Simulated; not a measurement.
# Zn chain started as a dimerised line: period, moment and channels by functional, part 2 of 4

How many channels does the Zn chain started as a dimerised line carry, and how sure is the answer?

DFT PBE, plane waves, PAW; relaxation of a chain's period (the session's first sound run).

So far. Step 2 (Relaxation of atoms and period, level PBE, cutoff 420 …): The cell's length comes to 5.137 Å with no moment. The two atoms stand evenly on a line, so the true period is half of it.

### 3. The perfect wire, level PBE, cutoff 420 eV

This step: DFT PBE, plane waves, PAW; channels and complex bands of a perfect chain.

At the relaxed period the Bloch states of the perfect chain are found at each energy: those that move forward count the open channels, and those that decay describe how a disturbance dies away inside the wire itself. An energy step of 0.035 eV is under the 0.039 eV that the program asks for its thermal average at 300 K.

File input.yaml:

```yaml
crystal:
  lattice:
    - [7.5, 0.0, 0.0]
    - [0.0, 7.5, 0.0]
    - [0.0, 0.0, 5.1367259531]
  atoms:
    - { symbol: Zn, position: [0.5, 0.5, 0.974998815] }
    - { symbol: Zn, position: [0.5, 0.5, 0.475001185] }
kpoints:
  mp_grid: { grid: [1, 1, 16] }
  band_path: { path: ["Γ", Z], npoints: 60 }
scf:
  occupations: { method: fermi_dirac, width: 0.05 }
hamiltonian:
  xc: pbe
output:
  transmission:
    e_range: [-2, 2]
    de: 0.035
    kmesh: [1, 1]
    reduced_basis: true
    leads: [[0, 0]]
  dos: { projected: true, e_range: [-6, 4] }
  write_potential: true
  write_density: true
  volumetric_format: npy
  elf: true
```

The run is started by

```console
$ dft run input.yaml --threads 4 --pin off --max-ram 8192MiB --backend cpu --events-out ev --progress --plain --runs-dir out
```

Numbers of over 12 decimals in the logs are rounded to 6 here.

What it wrote:

```text
Warning: the atoms were moved onto the symmetric positions of the space group found under crystal.symmetry.tolerance 1.0e-5 (fractional; no operation is sought that the atoms, as they stand in a round, miss by more than twice it, and no atom is moved by as much as it), and the run uses the moved positions. Before a round's move an operation carried an atom to 1.22e-5 Å from where it should land, the largest such dist [...]
[...]
Crystal: 2 atoms, lattice volume = 288.941 Å³
Basis set: ecut = 420 eV, 5689 PW (Γ)
Bands: 16, of which v1, the nominal top of the filled ones, is band 12 counted from 1 (11 counted from 0)
Symmetry: 32 space group operations
[...]
k-points: 9 of 16
[...]
SCF iter   1: F=—  HF=-6636.163002 eV  |F-HF|=—  |Δ(HF+E_count)|=         —  Δρ=3.10e-3  dr2=4.70e-2  ethr=1.77e-3  ⟨swp⟩=6.0  Hψ=715  notcnv=0
[...]
SCF iter   7: F=-6636.151111 eV  HF=-6636.151111 eV  |F-HF|=1.61e-10  |Δ(HF+E_count)|=   1.12e-8  Δρ=6.03e-7  dr2=1.35e-9  ethr=4.17e-10  ⟨swp⟩=4.2  Hψ=463  notcnv=0
SCF 1 converged in 7 iterations: F = -6636.151111 eV  dr2 = 1.35e-9
[...]
NSCF: frozen V_eff on 61 k-points
transmission: 7 of 42 steps passed
transmission: 14 of 42 steps passed
[...]
transmission: 42 of 42 steps passed
WARN: The output density's exchange-correlation potential varies sharply where the density is thin. Do not read a vacuum level from v_tot or v_xc, or from such a field of the output density. On a cell that repeats whose density bears no net charge and no dipole along the vacuum's axis use v_es (v_loc + v_h of the components); under efield.dipole_correction with no amplitude use v_es + v_field, which holds any externa [...]
Second SCF, for the conductance: iteration 1, dr2 8.679e-4 eV
Second SCF, for the conductance: iteration 2, dr2 2.202e-4 eV
Second SCF, for the conductance: iteration 3, dr2 3.592e-5 eV
Second SCF, for the conductance: iteration 4, dr2 1.879e-6 eV
Second SCF, for the conductance: iteration 5, dr2 3.962e-8 eV
transmission: 7 of 42 steps passed
transmission: 14 of 42 steps passed
[...]
transmission: 42 of 42 steps passed
SCF converged after 7 iterations
Free energy (F): -6636.151111 eV
[...]
Internal energy: -6636.138141 eV  (E = F + TS)
E sigma→0 (E₀):  -6636.144626 eV
Entropy (-TS):   -0.012970 eV (-6.485 meV/atom)
Fermi energy:    -0.930056 eV
[...]
--- Band table (eV; the first three rows and the last of 9) ---
  k-point 0: bands = [... 8 lower, -8.3238, -8.1817, -6.3564, -0.9623, -0.7992, -0.7992, -0.2972, 0.8660]
  k-point 1: bands = [... 8 lower, -8.3300, -8.1901, -6.3388, -1.4372, -0.7736, -0.7736, 0.2239, 0.8878]
  k-point 2: bands = [... 8 lower, -8.3484, -8.2153, -6.2857, -2.0933, -0.6971, -0.6971, 0.9530, 1.0183]
  k-point 8: bands = [... 8 lower, -8.6271, -8.6271, -5.1005, -5.1005, 0.7692, 0.7692, 0.7692, 0.7692]
--- Transmission ---
  basis      : 497 plane waves across, 7 finite elements along
  points     : 1, standing for a mesh of 1 x 1
  filling    : by a second SCF (5 iterations) under fermi_dirac of width 0.025852 eV on a mesh of 1 x 1 x 73, whose Fermi level is -0.882992 eV
  energies   : 115 from -2.000000 to 1.990000 eV about the Fermi level, 0.035000 eV apart; the leads are filled to 0.000000 eV, and channels, transmission and decay are at -0.005000 eV
  crystal 0  : Zn2, at the sites [0, 0], period 5.1367 Å: whole cells are its period
    offset         : up to 0.0000 Å between an atom of the period and one for which it stands
    filled         : 0.0 meV under the level at which it is neutral
    channels       : 0.000000e0 a spin
    conductance    : 2.8908e13 S/m² at 300 K; may be off by some 0.3 % by where its bands' edges are placed, 0.1 % from the distance to neutral
    slowest decay  : 0.0150 /Å at (0.0000, 0.0000)
```

The job ended after 29 s (4 threads of Intel Xeon 6975P-C (Granite Rapids), shared host; peak memory 0.68 GiB).

This step gave:

| Property | Result |
| --- | --- |
| energy at zero smearing | -6636.1446 eV |
| channels at the energy nearest the Fermi level, one spin | 0 |
| conductance of the lead as this run defines it | 0.2099 G₀ |
| slowest decay in the lead at the energy nearest the Fermi level | 0.015 Å⁻¹ |
| band gap | 0.1632 eV |

Table of open channels of the lead, one spin by energy, zero at the Fermi level:

```
energy (eV)  open channels of the lead, one spin
    -2.0000                                    1
    -1.7550                                    1
    -1.5100                                    1
    -1.2650                                    1
    -0.9850                                    1
    -0.7400                                    1
    -0.4950                                    1
    -0.2500                                    1
    -0.0050                                    0
     0.2400                                    2
     0.4850                                    2
     0.7650                                    3
     1.0100                                    3
     1.2550                                    3
     1.5000                                    3
     1.7450                                    3
```

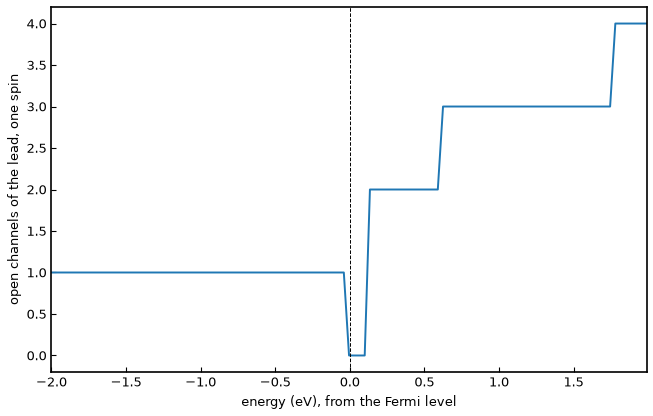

Open channels of the lead, one spin, plotted against energy.

The slowest values at each energy, most degenerate partners merged, listed up to 1.5 1/Å. Im kz of the slowest decaying states against energy, zero at the Fermi level:

```
energy (eV)  decay 1 (Å⁻¹)  decay 2 (Å⁻¹)  decay 3 (Å⁻¹)  decay 4 (Å⁻¹)
    -2.0000          0.661           1.01           1.17           1.30
    -1.7550          0.626          0.977           1.14           1.28
    -1.5100          0.587          0.942           1.12           1.26
    -1.2650          0.544          0.906           1.09           1.24
    -0.9850          0.489          0.862           1.05           1.21
    -0.7400          0.433          0.823           1.02           1.19
    -0.4950          0.366          0.781          0.985           1.17
    -0.2500          0.283          0.737          0.951           1.14
    -0.0050         0.0150          0.159          0.690          0.916
     0.2400         0.0327          0.640          0.879           1.09
     0.4850         0.0263          0.586          0.841           1.07
     0.7650          0.517          0.795           1.03           1.08
     1.0100          0.449          0.753           1.00           1.05
     1.2550          0.368          0.708          0.975           1.01
     1.5000          0.264          0.660          0.944          0.981
     1.7450         0.0601          0.609          0.911          0.946
```

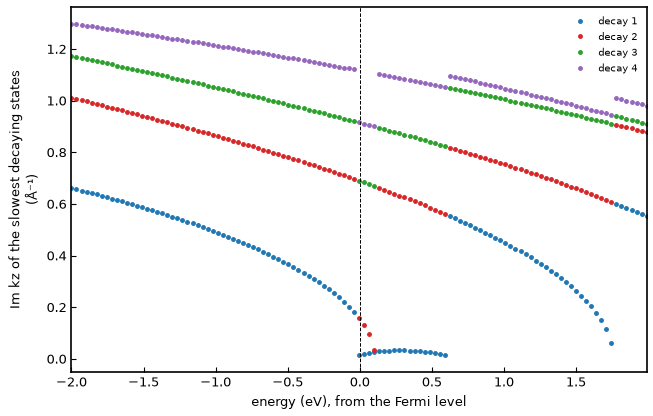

Im kz of the slowest decaying states against energy.

Electronic bands along the path, in eV, zero at the Fermi level; v1 is the highest filled band, c1 the lowest empty one:

```
point     v4     v3     v2     v1    c1    c2    c3    c4
    Γ  -7.39  -7.25  -5.43  -0.03  0.13  0.13  0.63  1.80
    Z  -7.70  -7.70  -4.17  -4.17  1.70  1.70  1.70  1.70
```

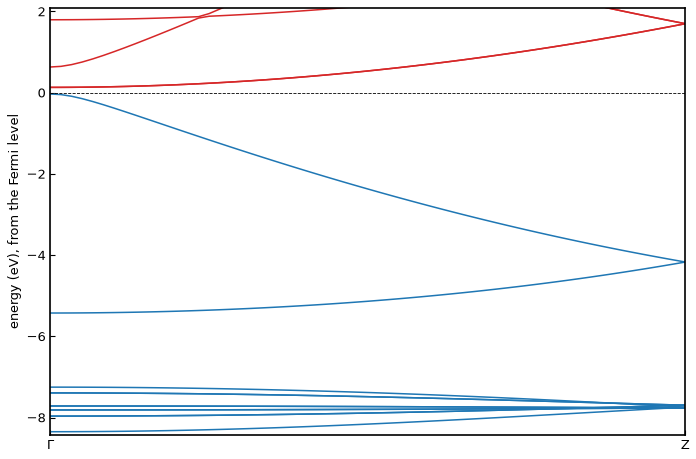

Electronic bands along the path; lines of filled and empty bands in two colours.

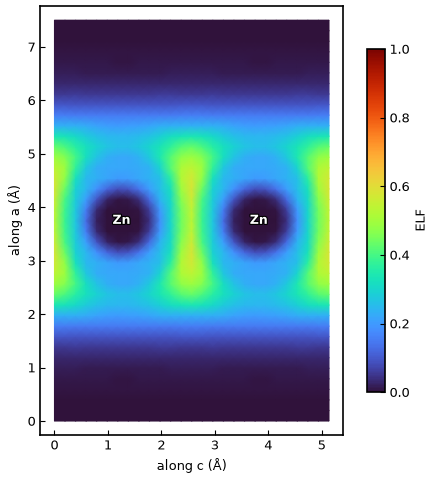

ELF in the ca plane at fractional y = 0.500, with atoms of Zn within 0.2 Å of it. It is the smooth field of the valence electrons, not physical close to the nuclei. The map starts off the cell's origin, so that atoms lie inside it.

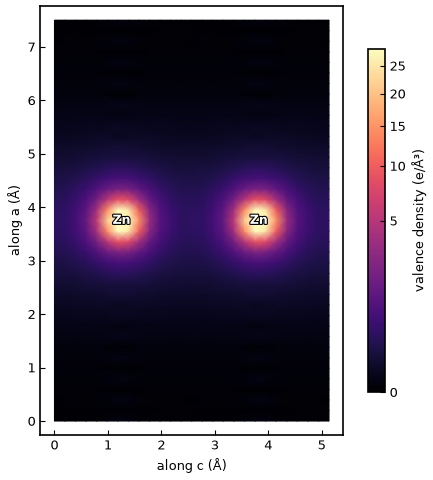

Valence density in the ca plane at fractional y = 0.500, with atoms of Zn within 0.2 Å of it. It is the smooth field of the valence electrons, not physical close to the nuclei. The map starts off the cell's origin, so that atoms lie inside it. The colour scale is stretched toward low values.

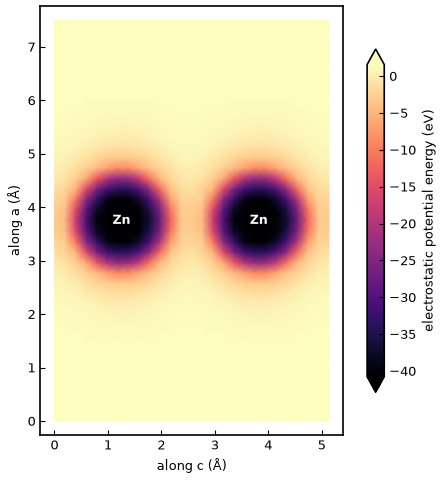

Electrostatic potential energy in the ca plane at fractional y = 0.500, with atoms of Zn within 0.2 Å of it. With pseudopotentials it is smooth inside the atoms' cores, unlike the true potential. The map starts off the cell's origin, so that atoms lie inside it.

By hand: the program gives 2.8908 × 10^13 S/m² over the cell's cross-section of 56.25 Å² = 5.625 × 10^-19 m², so one cell conducts 1.626 × 10^-5 S. Divided by G0 = 2e²/h = 7.748 × 10^-5 S this is 0.210 G0, a resistance of 61.5 kΩ.

At the computed energy nearest the Fermi level there are 0 channels a spin, and the thermal average gives 0.210 G₀; the gap is 0.16 eV.

### 4. Relaxing the period, cutoff 500 eV

This step: DFT r2SCAN, plane waves, PAW; relaxation of a chain's period.

The relaxation is repeated under another functional. r2SCAN also reads the kinetic-energy density; it often gives larger moments and wider gaps than PBE, at a higher cost. Against the first PBE run of this kind, the cutoff is 500 eV against 420.

File input.yaml:

```yaml
crystal:
  lattice:
    - [7.5, 0.0, 0.0]
    - [0.0, 7.5, 0.0]
    - [0.0, 0.0, 4.636]
  atoms:
    - { symbol: Zn, position: [0.5, 0.5, 0.0], spin: 0.5 }
    - { symbol: Zn, position: [0.5, 0.5, 0.45], spin: 0.5 }
magnetization:
  spin_polarized: true
kpoints:
  mp_grid: { grid: [1, 1, 18] }
scf:
  occupations: { method: fermi_dirac, width: 0.05 }
hamiltonian:
  xc: r2scan
relax:
  cell: { fix: [a, b, alpha, beta, gamma] }
  max_steps: 60
```

What it wrote:

```text
[...]
Crystal: 2 atoms, lattice volume = 260.775 Å³
Basis set: ecut = 500 eV, 6617 PW (Γ), exchange–correlation on 240×240×144 points (64 copies of the dense FFT grid, shifted against one another)
Bands: 17, of which v1, the nominal top of the filled ones, is band 12 counted from 1 (11 counted from 0)
Symmetry: 16 space group operations
[...]
0.000000      -0.086432       0.000000
        0.000000       0.000000       0.007231
  P = ⅓ Tr σ = -0.0552 GPa (-0.552 kbar)
--- Relaxed structure (5 steps of the walk, 5 accepted, 1 SCFs on fresh bases) ---
[...]
cell:  # Å, volume = 281.7503 Å³
    - [7.5, 0.0, 0.0]
    - [0.0, 7.5, 0.0]
    - [0.0, 0.0, 5.008894]
  atoms:
    - { symbol: Zn, position: [0.5, 0.5, -0.024985] }
    - { symbol: Zn, position: [0.5, 0.5, 0.474985] }
[key lines of the parts left out:]
SCF converged after 13 iterations
Magnetization: -0.0000 μB (12.0000 up, 12.0000 down)
Free energy (F): -6648.917050 eV
Fermi energy:    -0.907705 eV
```

Run time: 47 s. Hardware: 4 threads; peak memory 1.2 GiB; 2.5 min of CPU time.

The steps of the relaxation:

```
step  energy less that of the first step (eV)  largest force component (eV/Å)  pressure (GPa)  volume (Å³)
   1                                   0.0000                          3.9254            1.38       260.78
   2                                  -0.4417                          1.2611            0.73       265.41
   3                                  -0.5648                          0.3488            0.29       272.88
   4                                  -0.5969                          0.0111           -0.06       281.82
   5                                  -0.5969                          0.0012           -0.06       281.75
  6*                                  -0.5982                          0.0012           -0.06       281.75
```

Relaxation steps marked * repeat the geometry before them on a plane-wave basis chosen anew for their cell, so energy and pressure can jump there.

The run keeps the 16 symmetry operations that it works with, so distortions that break them were not tested.

```
cell as run  before  after  change
      c (Å)   4.636  5.009  +8.0 %
```

The atoms that moved most (Å, along periodic axes as changes of fractional coordinates times the final cell, across vacuum about the mean position):

```
atom     dx     dy      dz  length
 Zn1  0.000  0.000  -0.125   0.125
 Zn2  0.000  0.000   0.125   0.125
```

The relaxed structure:

```
Zn
1.0
     7.50000    0.00000    0.00000
     0.00000    7.50000    0.00000
     0.00000    0.00000    5.00889
Zn
2
Cartesian
  3.7500 3.7500 -0.1251
  3.7500 3.7500 2.3792
```

The cell's length comes to 5.009 Å, -2.5 % against the first run, with no moment. The two atoms stand evenly on a line, so the true period is half of it.

### 5. The perfect wire, level r2SCAN, cutoff 500 eV

This step: DFT r2SCAN, plane waves, PAW; channels and complex bands of a perfect chain.

The channels are counted again under r2SCAN, at the period that it gave. Its window is narrower, to save time.

File input.yaml:

```yaml
crystal:
  lattice:
    - [7.5, 0.0, 0.0]
    - [0.0, 7.5, 0.0]
    - [0.0, 0.0, 5.0088938643]
  atoms:
    - { symbol: Zn, position: [0.5, 0.5, 0.975014843] }
    - { symbol: Zn, position: [0.5, 0.5, 0.474985157] }
kpoints:
  mp_grid: { grid: [1, 1, 16] }
  band_path: { path: ["Γ", Z], npoints: 60 }
scf:
  occupations: { method: fermi_dirac, width: 0.05 }
hamiltonian:
  xc: r2scan
output:
  transmission:
    e_range: [-0.7, 0.7]
    de: 0.035
    kmesh: [1, 1]
    reduced_basis: true
    leads: [[0, 0]]
  dos: { projected: true, e_range: [-6, 4] }
```

What it wrote:

```text
[...]
Crystal: 2 atoms, lattice volume = 281.750 Å³
Basis set: ecut = 500 eV, 7187 PW (Γ), exchange–correlation on 240×240×160 points (64 copies of the dense FFT grid, shifted against one another)
Bands: 16, of which v1, the nominal top of the filled ones, is band 12 counted from 1 (11 counted from 0)
Symmetry: 16 space group operations
[...]
k-points: 9 of 16
[...]
k-point 8: bands = [... 8 lower, -8.8710, -8.8710, -5.2513, -5.2507, 1.0406, 1.0406, 1.0410, 1.0410]
--- Transmission ---
  basis      : 593 plane waves across, 7 finite elements along
  points     : 1, standing for a mesh of 1 x 1
[...]
crystal 0  : Zn2, at the sites [0, 0], period 5.0089 Å: whole cells are its period
[...]
filled         : 0.0 meV over the level at which it is neutral
    channels       : 0.000000e0 a spin
[...]
slowest decay  : 0.0359 /Å at (0.0000, 0.0000)
[key lines of the parts left out:]
SCF converged after 7 iterations
Free energy (F): -6648.917074 eV
Fermi energy:    -0.905561 eV
```

It took 44 s on 4 threads; peak memory 1.1 GiB; 2.4 min of CPU time.

The open channels of the lead, one spin by energy, zero at the Fermi level:

```
energy (eV)  open channels of the lead, one spin
     -0.700                                    1
     -0.595                                    1
     -0.490                                    1
     -0.385                                    1
     -0.315                                    1
     -0.210                                    1
     -0.105                                    0
      0.000                                    0
      0.105                                    0
      0.210                                    2
      0.315                                    2
      0.385                                    2
      0.490                                    2
      0.595                                    2
      0.700                                    2
```

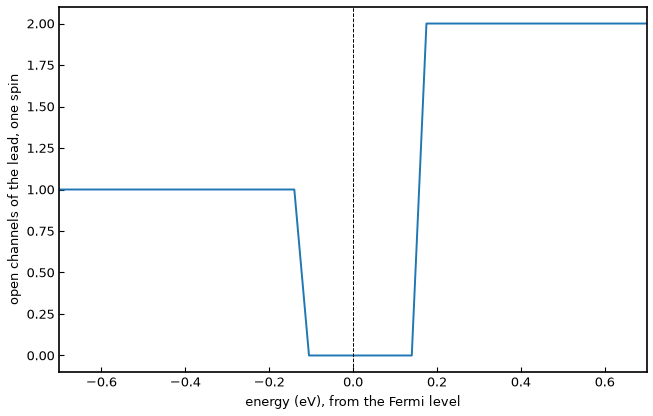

Open channels of the lead, one spin, plotted against energy.

At the computed energy nearest the Fermi level there are 0 channels a spin, and the thermal average gives 0.0203 G₀; the gap is 0.27 eV.

### 6. The relaxed wire

This step: DFT PBEsol, plane waves, PAW; relaxation of a chain's period.

The relaxation is repeated under another functional. PBEsol weakens PBE's gradient terms and usually lands between LDA and PBE.

File input.yaml:

```yaml
crystal:
  lattice:
    - [7.5, 0.0, 0.0]
    - [0.0, 7.5, 0.0]
    - [0.0, 0.0, 4.636]
  atoms:
    - { symbol: Zn, position: [0.5, 0.5, 0.0], spin: 0.5 }
    - { symbol: Zn, position: [0.5, 0.5, 0.45], spin: 0.5 }
magnetization:
  spin_polarized: true
kpoints:
  mp_grid: { grid: [1, 1, 18] }
scf:
  occupations: { method: fermi_dirac, width: 0.05 }
hamiltonian:
  xc: pbesol
relax:
  cell: { fix: [a, b, alpha, beta, gamma] }
  max_steps: 60
```

What it wrote:

```text
[...]
Crystal: 2 atoms, lattice volume = 260.775 Å³
Basis set: ecut = 420 eV, 5111 PW (Γ), exchange–correlation on 108×108×64 points (8 copies of the dense FFT grid, shifted against one another)
Bands: 17, of which v1, the nominal top of the filled ones, is band 12 counted from 1 (11 counted from 0)
Symmetry: 16 space group operations
[...]
0.000000      -0.073297       0.000000
        0.000000       0.000000       0.016770
  P = ⅓ Tr σ = -0.0433 GPa (-0.433 kbar)
--- Relaxed structure (5 steps of the walk, 5 accepted, 1 SCFs on fresh bases) ---
[...]
cell:  # Å, volume = 281.0348 Å³
    - [7.5, 0.0, 0.0]
    - [0.0, 7.5, 0.0]
    - [0.0, 0.0, 4.996174]
  atoms:
    - { symbol: Zn, position: [0.5, 0.5, -0.025002] }
    - { symbol: Zn, position: [0.5, 0.5, 0.475002] }
[key lines of the parts left out:]
SCF converged after 18 iterations
Magnetization: -0.0000 μB (12.0000 up, 12.0000 down)
Free energy (F): -6559.237970 eV
Fermi energy:    -0.974896 eV
```

It took 15 s on 4 threads; peak memory 0.61 GiB; 48 s of CPU time.

The steps of the relaxation:

```
step  energy less that of the first step (eV)  largest force component (eV/Å)  pressure (GPa)  volume (Å³)
   1                                   0.0000                          3.8247            1.29       260.78
   2                                  -0.4109                          1.2358            0.65       264.59
   3                                  -0.5259                          0.5406            0.22       273.76
   4                                  -0.5557                          0.0096           -0.02       280.22
   5                                  -0.5559                          0.0002           -0.05       281.03
  6*                                  -0.5570                          0.0002           -0.04       281.03
```

Relaxation steps marked * repeat the geometry before them on a plane-wave basis chosen anew for their cell, so energy and pressure can jump there.

Forces are held to the 16 operations that the run works with; a distortion that breaks them can't arise in this run.

```
cell as run  before  after  change
      c (Å)   4.636  4.996  +7.8 %
```

The atoms that moved most (Å, along periodic axes as changes of fractional coordinates times the final cell, across vacuum about the mean position):

```
atom     dx     dy      dz  length
 Zn1  0.000  0.000  -0.125   0.125
 Zn2  0.000  0.000   0.125   0.125
```

Final coordinates:

```cif
data_structure
_symmetry_space_group_name_H-M 'P 1'
_symmetry_Int_Tables_number 1
_cell_length_a 7.5000
_cell_length_b 7.5000
_cell_length_c 4.9962
_cell_angle_alpha 90.000
_cell_angle_beta 90.000
_cell_angle_gamma 90.000
_cell_volume 281.03
loop_
_atom_site_label
_atom_site_type_symbol
_atom_site_fract_x
_atom_site_fract_y
_atom_site_fract_z
_atom_site_occupancy
Zn1 Zn 0.50000 0.50000 0.97500 1
Zn2 Zn 0.50000 0.50000 0.47500 1
```

The cell's length comes to 4.996 Å, -2.7 % against the first run, with no moment. The two atoms stand evenly on a line, so the true period is half of it.

[end of part 2 of 4]

[Logs are printed without paths, hosts, clocks, repeated set-up lines and the standing remarks that a program may print on its own settings, such as how far it seeks lower states.]

[Hosts, paths, dates, database ids (printed as entryN), source tags and the programs' standing remarks are cut or masked in the printed files.]
